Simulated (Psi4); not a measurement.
Single-point calculation, with input and output: CH₄F₂Si

- system: CH₄F₂Si, multiplicity 3, SMILES C[SiH](F)F
- method: MP3/cc-pVDZ, UHF (Psi4 1.11)

The run did not end well. The geometry is that of the parent species in another charge or spin state. The geometry comes from this level: PBE0-D4/def2-TZVP.

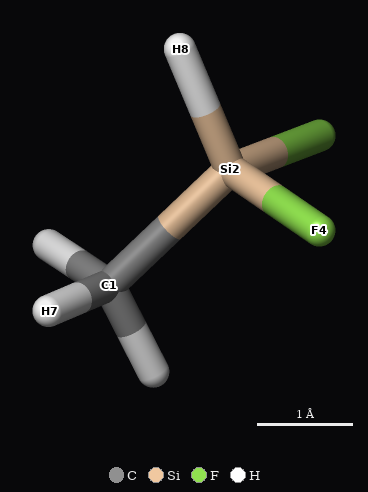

Figure 1. The structure (stick view, seen at an oblique angle; atoms are numbered from 1 in the order of the input). Bond lengths as drawn: C–H 1.09 Å, C–Si 1.84 Å, F–Si 1.59 Å and H–Si 1.48 Å.

### Input file (job.py)
```python
import psi4

psi4.set_memory(2200000000)
psi4.set_num_threads(1)
psi4.set_output_file('psi4.out', False)

geom = psi4.geometry("""
0 3
C     -0.387100     0.881700    -0.174700
Si     0.329300    -0.775200     0.180600
F      1.916300    -0.678300     0.226700
F     -0.035400    -1.783900    -0.994000
H     -0.013400     1.269000    -1.125400
H     -0.122700     1.591000     0.613300
H     -1.476800     0.824400    -0.231400
H     -0.118100    -1.385700     1.449000
units angstrom
symmetry c1
""")

options = {'basis': 'cc-pVDZ', 'reference': 'uhf', 'puream': True, 'e_convergence': 1e-09, 'd_convergence': 1e-08, 'scf_type': 'pk', 'num_frozen_docc': 8, 'maxiter': 100, 'mp_type': 'conv'}
psi4.set_options(options)

result = psi4.energy('mp3', molecule=geom)
print('E =', round(result, 9))
for k, v in sorted(psi4.core.scalar_variables().items()):
    print(f'{k:45s} {v:18.10f}')
```

Launch command:
```bash
python job.py
```

### Log
```
Psi4 1.11 release

   => Loading Basis Set <=

    Name: CC-PVDZ
    Role: ORBITAL
    Keyword: BASIS

         ---------------------------------------------------------
                                   SCF
                              UHF Reference
                        1 Threads,   2098 MiB Core
         ---------------------------------------------------------

  ==> Geometry <==

    Molecular point group: c1
    Full point group: C1

    Geometry (in Angstrom), charge = 0, multiplicity = 3:

       Center              X                  Y                   Z               Mass
    ------------   -----------------  -----------------  -----------------  -----------------
         C           -0.857280327725     1.559322973736    -0.041656687209    12.000000000000
         SI          -0.140880327725    -0.097577026264     0.313643312791    27.976926534650
         F            1.446119672275    -0.000677026264     0.359743312791    18.998403162730
         F           -0.505580327725    -1.106277026264    -0.860956687209    18.998403162730
         H           -0.483580327725     1.946622973736    -0.992356687209     1.007825032230
         H           -0.592880327725     2.268622973736     0.746343312791     1.007825032230
         H           -1.946980327725     1.502022973736    -0.098356687209     1.007825032230
         H           -0.588280327725    -0.708077026264     1.582043312791     1.007825032230

  Running in c1 symmetry.

  Rotational constants: A =      0.22612  B =      0.20293  C =      0.12434 [cm^-1]
  Rotational constants: A =   6778.84478  B =   6083.67208  C =   3727.58435 [MHz]
  Nuclear repulsion =  183.047944540804366

  Charge       = 0
  Multiplicity = 3
  Electrons    = 42
  Nalpha       = 22
  Nbeta        = 20

  ==> Algorithm <==

  SCF Algorithm Type is PK.
  DIIS enabled.
  MOM disabled.
  Fractional occupation disabled.
  Guess Type is SAD.
  Energy threshold   = 1.00e-09
  Density threshold  = 1.00e-08
  Integral threshold = 1.00e-12

  ==> Primary Basis <==

  Basis Set: CC-PVDZ
    Blend: CC-PVDZ
    Number of shells: 38
    Number of basis functions: 80
    Number of Cartesian functions: 84
    Spherical Harmonics?: true
    Max angular momentum: 2

  ==> Integral Setup <==

  Using in-core PK algorithm.
   Calculation information:
      Number of atoms:                   8
      Number of AO shells:              38
      Number of primitives:            136
      Number of atomic orbitals:        84
      Number of basis functions:        80

      Integral cutoff                 1.00e-12
      Number of threads:                 1

  Performing in-core PK
  Using 10500840 doubles for integral storage.
  We computed 268441 shell quartets total.
  Whereas there are 274911 unique shell quartets.

  ==> DiskJK: Disk-Based J/K Matrices <==

    J tasked:                  Yes
    K tasked:                  Yes
    wK tasked:                  No
    Memory [MiB]:             1573
    Schwarz Cutoff:          1E-12

  Minimum eigenvalue in the overlap matrix is 1.3419810808E-02.
  Reciprocal condition number of the overlap matrix is 2.6605192019E-03.
    Using symmetric orthogonalization.

  ==> Pre-Iterations <==

  SCF Guess: Superposition of Atomic Densities via on-the-fly atomic UHF (no occupation information).

   -------------------------
    Irrep   Nso     Nmo
   -------------------------
     A         80      80
   -------------------------
    Total      80      80
   -------------------------

  ==> Iterations <==

                        Total Energy        Delta E     RMS |[F,P]|

   @UHF iter SAD:  -527.23355861973209   -5.27234e+02   0.00000e+00
   @UHF iter   1:  -527.66878577154228   -4.35227e-01   5.76461e-03 ADIIS/DIIS
   @UHF iter   2:  -527.75306303354728   -8.42773e-02   3.42425e-03 ADIIS/DIIS
   @UHF iter   3:  -527.78028000234008   -2.72170e-02   5.79515e-04 ADIIS/DIIS
   @UHF iter   4:  -527.78281958058733   -2.53958e-03   1.96756e-04 ADIIS/DIIS
   @UHF iter   5:  -527.78323902862849   -4.19448e-04   1.12748e-04 ADIIS/DIIS
   @UHF iter   6:  -527.78341812245651   -1.79094e-04   5.49584e-05 DIIS
   @UHF iter   7:  -527.78350048976495   -8.23673e-05   3.95172e-05 DIIS
   @UHF iter   8:  -527.78355777184311   -5.72821e-05   3.70882e-05 DIIS
   @UHF iter   9:  -527.78359751875553   -3.97469e-05   3.75816e-05 DIIS
[... 81 lines of further cycles ...]
   @UHF iter  91:  -527.78321556389869   -1.20344e-04   4.33565e-05 DIIS
   @UHF iter  92:  -527.78323920087269   -2.36370e-05   4.41204e-05 DIIS
   @UHF iter  93:  -527.78362302420521   -3.83823e-04   5.82728e-05 DIIS
   @UHF iter  94:  -527.78335205553242    2.70969e-04   3.93504e-05 DIIS
   @UHF iter  95:  -527.78331936521420    3.26903e-05   3.56740e-05 DIIS
   @UHF iter  96:  -527.78320476143074    1.14604e-04   2.73070e-05 DIIS
   @UHF iter  97:  -527.78315574614533    4.90153e-05   2.67674e-05 DIIS
   @UHF iter  98:  -527.78314742595546    8.32019e-06   2.65206e-05 DIIS
   @UHF iter  99:  -527.78280715887900    3.40267e-04   3.26822e-05 DIIS
   @UHF iter 100:  -527.78326401973061   -4.56861e-04   4.78182e-05 DIIS

PsiException: Could not converge SCF iterations in 100 iterations.

  Failed to converge.
```

### Standard output
```
psi4.driver.p4util.exceptions.SCFConvergenceError: Could not converge SCF iterations in 100 iterations.
```

### Outcome

- outcome: not converged
- hardware: 1 thread of AMD EPYC (Zen 3), 192 GiB of memory available, shared host
- wall time: 9.6 s
- peak memory: 0.36 GiB

The run did not converge: “psi4.driver.p4util.exceptions.SCFConvergenceError: Could not converge SCF iterations in 100 iterations.” Its last values are not results.
